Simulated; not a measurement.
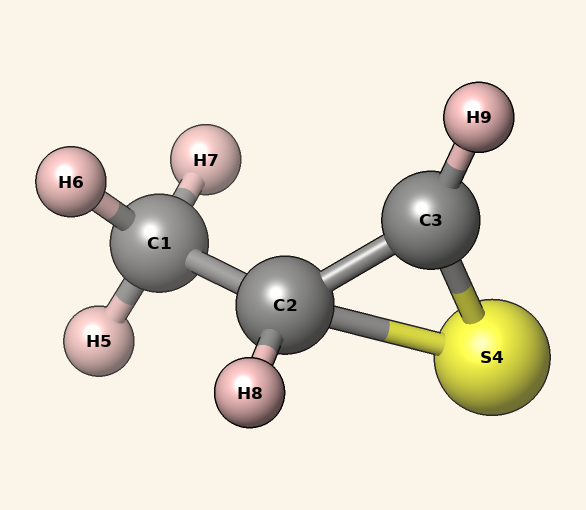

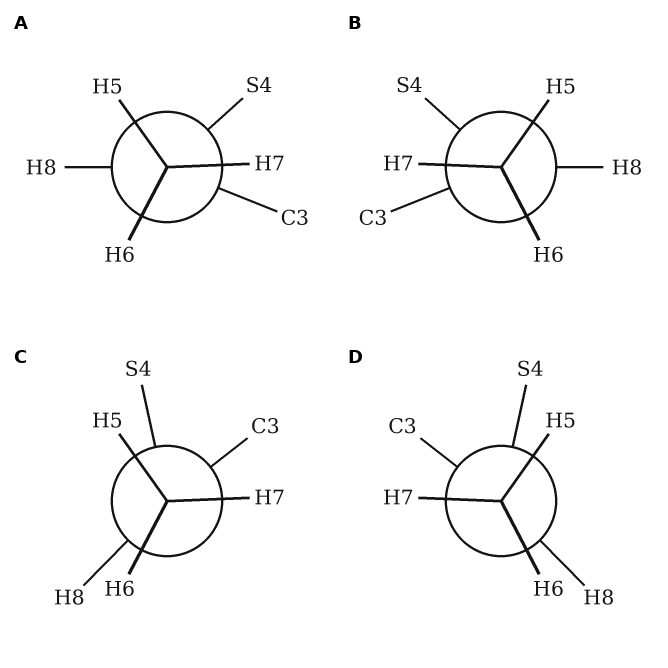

Distant atoms are faded towards the background colour. Bonds that would overlap in a projection are set slightly apart. State: charge +1, singlet. The computed structure is the end point of a PBE0-D4/def2-TZVP optimisation. No frequency run is at hand to confirm it as a minimum.

### Which Newman projection shows the view along C1–C2, with C1 in front?

A. The torsion angle H5–C1–C2–S4 is 83°, about perpendicular.

Run time: the PBE0-D4/def2-TZVP run behind this (9 atoms in its input) took 41 s of wall time on 2 threads of Intel Xeon 6975P-C. The host was shared, so the time is rough. The program was a development build.
